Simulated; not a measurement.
## YI3 bilayer, AB: dipole of the cell against applied field, fitted and tested on a withheld row

System: YI3 bilayer, AB, 12 I and 4 Y in the cell. Cell as run: a = 7.455, b = 7.455, c = 28.426 Å, angles 90.0, 90.0, 120.0°, 16 atoms. From the study “YI3 bilayer (AB) in a perpendicular field”.

Method: plane-wave DFT, PBE-D3(BJ), built-in PAW; response to a field along the normal, atoms held. The program's warnings: xc potential rough in thin density. Semilocal functionals give gaps that are too small, and excitons are not included. Spin-orbit coupling is left out, which matters for the bands of elements this heavy.

Computed values, one withheld:

| applied field (V/Å) | dipole of the cell (e·Å) |
| --- | --- |
| -0.05 | ? |
| 0 | 0.0000 |
| 0.05 | 0.1408 |
| 0.1 | 0.2817 |
| 0.2 | 0.5634 |
| 0.3 | 0.8454 |

**Question.** Choose a law, fit it, and give the withheld dipole of the cell (applied field = -0.05 V/Å).

**Law.** In a weak field the induced dipole is proportional to the field, so the points should lie on a straight line whose intercept is the permanent dipole. In symbols, p = c0 + c1 F, with dipole of the cell in e·Å.

**Fit.** Least squares on 5 rows: the means are 0.13 for F and 0.36626 for the value; the sums about the means are Sxx = 0.058 and Sxy = 0.163441. So c1 = Sxy/Sxx = 2.81795 and c0 = 0.36626 − c1 × 0.13 = -7.3276e-5.

| applied field (V/Å) | computed | fit | computed − fit |
| --- | --- | --- | --- |
| 0 | 0.0000 | -0.00007 | 0.00007 |
| 0.05 | 0.1408 | 0.14082 | -0.00002 |
| 0.1 | 0.2817 | 0.28172 | -0.00002 |
| 0.2 | 0.5634 | 0.56352 | -0.00012 |
| 0.3 | 0.8454 | 0.84531 | 0.00009 |

The slope, 2.82 e Å²/V, is the response of the cell; times 14.40 eV Å it is a polarisability volume α of 40.6 Å³. Over the cell's area of 48.13 Å², 4πα/A = 10.6 Å, which in a slab model is d (1 − 1/ε).

**Prediction.** At applied field = -0.05 V/Å the law predicts -0.14097 e·Å. The computed value is -0.1408 e·Å, 0.00017 above the prediction. The row lies beyond the fitted rows, so this is an extrapolation. The miss is 2.3 times the rms residual of the fit, 0.00007.

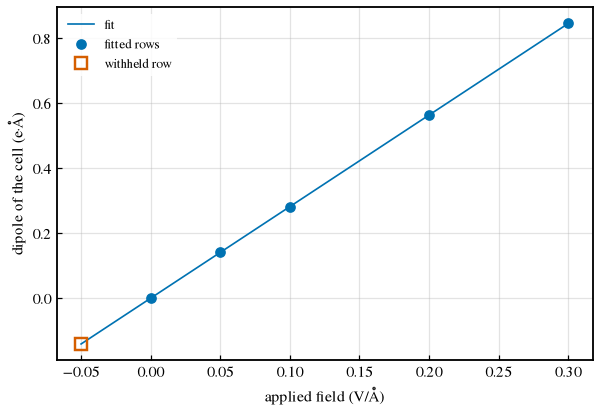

The rows, the fitted law and the withheld row.

Measured cost of this study's runs, whether or not they are used above (PBE-D3(BJ), YI3, 16 atoms, k-mesh 6×6×1, cutoff 420 eV), all on 4 threads of Intel Xeon Platinum 8259CL at 2.50GHz (Skylake/Cascade Lake), shared host:

| run | runs | wall time |
| --- | --- | --- |
| SCF, bands and DOS | 2 | 3.5 to 3.8 min each |
| SCF and bands | 4 | 2.9 min each |

[Hosts, paths, dates, database ids (printed as entryN), source tags and the programs' standing remarks are cut or masked in the printed files.]

[Maps of the electrostatic potential energy from the program leave out the sawtooth potential of an applied field or a dipole correction, so their vacuum need not be flat; planar profiles and work functions include it.]
